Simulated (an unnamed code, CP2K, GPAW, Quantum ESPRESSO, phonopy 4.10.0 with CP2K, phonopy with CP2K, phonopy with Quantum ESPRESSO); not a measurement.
# NaBe3 (Pm-3m): frozen phonons in the unit cell, part 2 of 2

Is this structure of NaBe3 (Pm-3m) stable at the zone centre, and do the programs agree?

Quantum ESPRESSO 7.5; DFT PBEsol, scalar-relativistic, plane waves, PseudoDojo norm-conserving pseudopotentials (first level; the others are named where they enter).

So far. Step 5 (From forces to phonons, Quantum ESPRESSO PBEsol (own …): The lowest optical mode at Γ is imaginary, 124i cm⁻¹. Step 7 (Forces on displaced atoms, CP2K GFN1-xTB): The largest force components lie between 0.043 and 0.072 eV/Å.

The structure was built from a prototype and need not be the compound's stable phase.

## Step 8: From forces to phonons, CP2K GFN1-xTB

Level of this step: GFN1-xTB tight binding, periodic (phonopy 4.10.0 with CP2K).

File phonons.py:

```python
import numpy as np
import phonopy

ph = phonopy.load('phonopy_disp.yaml', produce_fc=False, is_nac=False)
f = np.load('forces.npy')
ph.forces = f - f.mean(axis=1, keepdims=True)
ph.produce_force_constants()
ph.symmetrize_force_constants()
ph.run_qpoints([[0, 0, 0]])
print('THz', np.round(ph.qpoints.frequencies[0], 3))
ph.set_irreps([0, 0, 0], degeneracy_tolerance=0.05)
ph.show_irreps()
```

Run with:

```bash
> python phonons.py
```

The log of the run:

```text
THz [-7.533 -7.533 -7.533 -0.    -0.    -0.     8.407  8.407  8.407  8.607
  8.607  8.607]

-------------------------------
  Irreducible representations
-------------------------------
q-point: [0. 0. 0.]
Point group: m-3m
Point group at q-point: m-3m

Original rotation matrices:

     1         2         3         4         5         6
 --------  --------  --------  --------  --------  --------
  1  0  0  -1  0  0   0 -1  0   0  1  0  -1  0  0   1  0  0
  0  1  0   0 -1  0   1  0  0  -1  0  0   0 -1  0   0  1  0
  0  0  1   0  0 -1   0  0  1   0  0 -1   0  0  1   0  0 -1

     7         8         9        10        11        12
 --------  --------  --------  --------  --------  --------
  0  1  0   0 -1  0   1  0  0  -1  0  0   0 -1  0   0  1  0
 -1  0  0   1  0  0   0 -1  0   0  1  0  -1  0  0   1  0  0
  0  0  1   0  0 -1   0  0 -1   0  0  1   0  0 -1   0  0  1

    13        14        15        16        17        18
 --------  --------  --------  --------  --------  --------
 -1  0  0   1  0  0   0  1  0   0 -1  0   0  0  1   0  0 -1
  0  1  0   0 -1  0   1  0  0  -1  0  0   1  0  0  -1  0  0
  0  0 -1   0  0  1   0  0 -1   0  0  1   0  1  0   0 -1  0

    19        20        21        22        23        24
 --------  --------  --------  --------  --------  --------
  0  0  1   0  0 -1   0  0  1   0  0 -1   0  0  1   0  0 -1
  0 -1  0   0  1  0  -1  0  0   1  0  0   0  1  0   0 -1  0
  1  0  0  -1  0  0   0 -1  0   0  1  0  -1  0  0   1  0  0

    25        26        27        28        29        30
 --------  --------  --------  --------  --------  --------
  0  0 -1   0  0  1   0  0 -1   0  0  1   0  0 -1   0  0  1
  1  0  0  -1  0  0   0 -1  0   0  1  0  -1  0  0   1  0  0
  0 -1  0   0  1  0  -1  0  0   1  0  0   0  1  0   0 -1  0

    31        32        33        34        35        36
 --------  --------  --------  --------  --------  --------
  0  0 -1   0  0  1   0  1  0   0 -1  0   1  0  0  -1  0  0
[...]
37        38        39        40        41        42
 --------  --------  --------  --------  --------  --------
[...]
43        44        45        46        47        48
 --------  --------  --------  --------  --------  --------
[...]
Transformation matrix:

 1.000  0.000  0.000
 0.000  1.000  0.000
 0.000  0.000  1.000

Rotation matrices after transformation matrix:

     E         i        C4        S4       C4^2       sgh
 --------  --------  --------  --------  --------  --------
[...]
C4        S4       C4^2       sgh       C2        sgd
 --------  --------  --------  --------  --------  --------
[...]
C4^2       sgh       C2        sgd       C3        S6
 --------  --------  --------  --------  --------  --------
[...]
C2        sgd       C3        S6        C4        S4
 --------  --------  --------  --------  --------  --------
[...]
C3        S6        C2        sgd       C3        S6
 --------  --------  --------  --------  --------  --------
[...]
C4        S4        C3        S6        C4        S4
 --------  --------  --------  --------  --------  --------
[...]
0  1  0   0 -1  0   0  0  1   0  0 -1   0  0  1   0  0 -1
  1  0  0  -1  0  0   1  0  0  -1  0  0   0 -1  0   0  1  0

    C3        S6        C2        sgd       C3        S6
 --------  --------  --------  --------  --------  --------
  0 -1  0   0  1  0  -1  0  0   1  0  0   0 -1  0   0  1  0
  0  0  1   0  0 -1   0  0  1   0  0 -1   0  0 -1   0  0  1
 -1  0  0   1  0  0   0  1  0   0 -1  0   1  0  0  -1  0  0

    C2        sgd       C3        S6        C4        S4
 --------  --------  --------  --------  --------  --------
 -1  0  0   1  0  0   0  1  0   0 -1  0   1  0  0  -1  0  0
  0  0 -1   0  0  1   0  0 -1   0  0  1   0  0 -1   0  0  1
  0 -1  0   0  1  0  -1  0  0   1  0  0   0  1  0   0 -1  0

Character table:

  1 (  -7.533): T1u
    ( 3,   0.0) ( 3, 180.0) ( 1,   0.0) ( 1, 180.0) ( 1, 180.0) ( 1,   0.0)
    ( 1,   0.0) ( 1, 180.0) ( 1, 180.0) ( 1,   0.0) ( 1, 180.0) ( 1,   0.0)
    ( 1, 180.0) ( 1,   0.0) ( 1, 180.0) ( 1,   0.0) ( 0,   0.0) ( 0,   0.0)
    ( 1, 180.0) ( 1,   0.0) ( 0,   0.0) ( 0,   0.0) ( 1,   0.0) ( 1, 180.0)
    ( 0,   0.0) ( 0,   0.0) ( 1, 180.0) ( 1,   0.0) ( 0,   0.0) ( 0,   0.0)
    ( 1,   0.0) ( 1, 180.0) ( 0,   0.0) ( 0,   0.0) ( 1,   0.0) ( 1, 180.0)
    ( 0,   0.0) ( 0,   0.0) ( 1, 180.0) ( 1,   0.0) ( 0,   0.0) ( 0,   0.0)
    ( 1, 180.0) ( 1,   0.0) ( 0,   0.0) ( 0,   0.0) ( 1,   0.0) ( 1, 180.0)

  4 (  -0.000): T1u
    ( 3,   0.0) ( 3, 180.0) ( 1,   0.0) ( 1, 180.0) ( 1, 180.0) ( 1,   0.0)
    ( 1,   0.0) ( 1, 180.0) ( 1, 180.0) ( 1,   0.0) ( 1, 180.0) ( 1,   0.0)
    ( 1, 180.0) ( 1,   0.0) ( 1, 180.0) ( 1,   0.0) ( 0,   0.0) ( 0,   0.0)
    ( 1, 180.0) ( 1,   0.0) ( 0,   0.0) ( 0,   0.0) ( 1,   0.0) ( 1, 180.0)
    ( 0,   0.0) ( 0,   0.0) ( 1, 180.0) ( 1,   0.0) ( 0,   0.0) ( 0,   0.0)
    ( 1,   0.0) ( 1, 180.0) ( 0,   0.0) ( 0,   0.0) ( 1,   0.0) ( 1, 180.0)
    ( 0,   0.0) ( 0,   0.0) ( 1, 180.0) ( 1,   0.0) ( 0,   0.0) ( 0,   0.0)
    ( 1, 180.0) ( 1,   0.0) ( 0,   0.0) ( 0,   0.0) ( 1,   0.0) ( 1, 180.0)

  7 (   8.407): T2u
[...]
10 (   8.607): T1u
    ( 3,   0.0) ( 3, 180.0) ( 1,   0.0) ( 1, 180.0) ( 1, 180.0) ( 1,   0.0)
    ( 1,   0.0) ( 1, 180.0) ( 1, 180.0) ( 1,   0.0) ( 1, 180.0) ( 1,   0.0)
    ( 1, 180.0) ( 1,   0.0) ( 1, 180.0) ( 1,   0.0) ( 0,   0.0) ( 0,   0.0)
    ( 1, 180.0) ( 1,   0.0) ( 0,   0.0) ( 0,   0.0) ( 1,   0.0) ( 1, 180.0)
    ( 0,   0.0) ( 0,   0.0) ( 1, 180.0) ( 1,   0.0) ( 0,   0.0) ( 0,   0.0)
    ( 1,   0.0) ( 1, 180.0) ( 0,   0.0) ( 0,   0.0) ( 1,   0.0) ( 1, 180.0)
    ( 0,   0.0) ( 0,   0.0) ( 1, 180.0) ( 1,   0.0) ( 0,   0.0) ( 0,   0.0)
    ( 1, 180.0) ( 1,   0.0) ( 0,   0.0) ( 0,   0.0) ( 1,   0.0) ( 1, 180.0)
```

Numbers from this step:

```yaml
highest_optical_zone_centre_mode_no_lo_to_term: 287.1 cm⁻¹
lowest_optical_zone_centre_mode: -251.3 cm⁻¹
```

No LO-TO term; unit eigenvectors of the mass-weighted matrix. The modes at Γ (shares of kinetic energy by element, %) (negative means imaginary):

```tsv
mode	frequency (cm⁻¹)	symmetry	Na %	Be %
1	-251.3	T1u	11	89
2	-251.3	T1u	11	89
3	-251.3	T1u	11	89
4	0.0	T1u	46	54
5	0.0	T1u	46	54
6	0.0	T1u	46	54
7	280.4	T2u	0	100
8	280.4	T2u	0	100
9	280.4	T2u	0	100
10	287.1	T1u	43	57
11	287.1	T1u	43	57
12	287.1	T1u	43	57
```

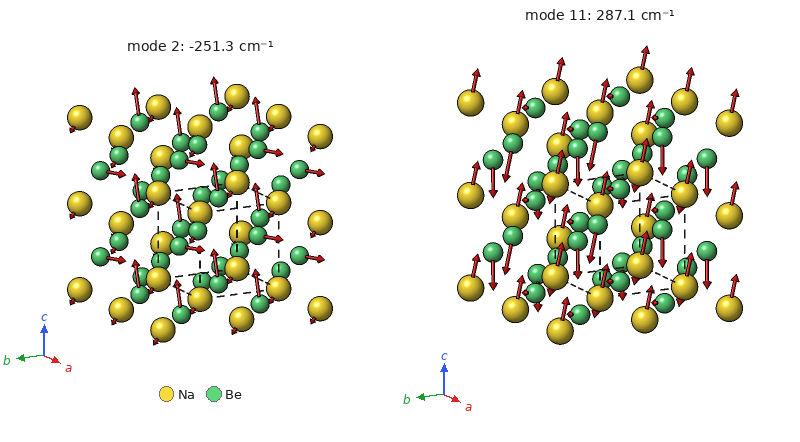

Displacement patterns of modes 2 and 11 at Γ; arrows are exaggerated. 2×2×2 cells are drawn. Some periodic images of atoms are drawn too.

The highest optical mode goes from 435 cm⁻¹ in the first level to 287 cm⁻¹ in the same cell, which was relaxed with PBEsol and not with GFN1-xTB.

## Step 9: Side by side: Quantum ESPRESSO PBEsol PseudoDojo 76 (own cell) and CP2K GFN1-xTB

Both runs label their modes, so like is set beside like.

Worked out from the results:

```
root-mean-square difference : 136.4 cm⁻¹
largest difference          : 147.6 cm⁻¹
```

Optical modes, paired by symmetry label. Frequencies side by side, by row:

```tsv
q (reciprocal lattice)	mode	Quantum ESPRESSO PBEsol PseudoDojo 76 (own cell) (cm⁻¹)	CP2K GFN1-xTB (cm⁻¹)
0 0 0	1	-123.9	-251.3
0 0 0	2	-123.9	-251.3
0 0 0	3	-123.9	-251.3
0 0 0	7	414	280.4
0 0 0	8	414	280.4
0 0 0	9	414	280.4
0 0 0	10	434.7	287.1
0 0 0	11	434.7	287.1
0 0 0	12	434.7	287.1
```

The largest difference on the solved modes is 147.6 cm⁻¹, 34 % of the first level's highest frequency, on a mode that goes from 435 to 287 cm⁻¹.

## Step 10: The ladder

Results are set side by side.

Optical modes at the zone centre, no LO-TO term. Levels:

```tsv
level	volume (Å³/atom)	highest (cm⁻¹)	median (cm⁻¹)	lowest optical (cm⁻¹)	imaginary modes
Quantum ESPRESSO PBEsol PseudoDojo 76 (own cell)	12.46	434.7	414	-123.9	3
CP2K GFN1-xTB	12.46	287.1	280.4	-251.3	3
```

The highest mode spans 287.1 to 434.7 cm⁻¹ over the rows.

## Step 11: Summary of results

| Quantity | Value |
| --- | --- |
| space group after relaxation | Pm-3m |
| highest and lowest optical mode, Quantum ESPRESSO PBEsol PseudoDojo 76 (own cell) | 435 and -124 cm⁻¹ |
| highest and lowest optical mode, CP2K GFN1-xTB | 287 and -251 cm⁻¹ |
| highest optical zone-centre mode (no LO-TO term) (first level) | 434.7 cm⁻¹ |

**Reading.** With Quantum ESPRESSO PBEsol the optical modes of NaBe3 at the zone centre run from 124i to 435 cm⁻¹, so the structure is a saddle point at this level. In the first level's cell, CP2K GFN1-xTB misses Quantum ESPRESSO PBEsol PseudoDojo 76 by 31 % of its highest frequency (root mean square). Imaginary modes count as negative numbers here; near zero a small change of the force constants moves a frequency far, so these shares overstate differences in soft modes and another measure could rank the levels otherwise. No phonons were obtained from GPAW LDA dzp. Every level has imaginary modes at the zone centre, so this structure is a saddle point. Fitted and semiempirical models are trusted only near the systems that they were fitted to. These are harmonic frequencies at zero temperature: anharmonic shifts and linewidths and thermal expansion are left out. In a metal the frequencies hang on the k mesh and the smearing, most of all near Kohn anomalies. The runs are without spin polarisation, although the cell has an odd electron count or an open d or f shell, so a magnetic state was not tested. The unnamed code's run uses PAW files made for PBE under another functional. The structure is a hypothetical one, built on a prototype. The electrons are smeared by 0.0999611 eV in the forces, which acts like an electron temperature; in a metal or semimetal, modes can move by several per cent with it and with the k mesh.

Measured cost (NaBe3, 4 atoms), on 4 threads of Arm Neoverse V1, shared host:

| program | run | level | k-mesh | cutoff | supercell | wall time |
| --- | --- | --- | --- | --- | --- | --- |
| unnamed code | SCF | PBEsol | 6×6×6 | 420 eV | – | 0.46 s |

[Host names and launcher messages were left out of these logs when they were recorded.]

[Logs are printed without paths, hosts, clocks, repeated set-up lines and the standing remarks that a program may print on its own settings, such as how far it seeks lower states.]

[Hosts, paths, dates, database ids (printed as entryN), source tags and the programs' standing remarks are cut or masked in the printed files.]
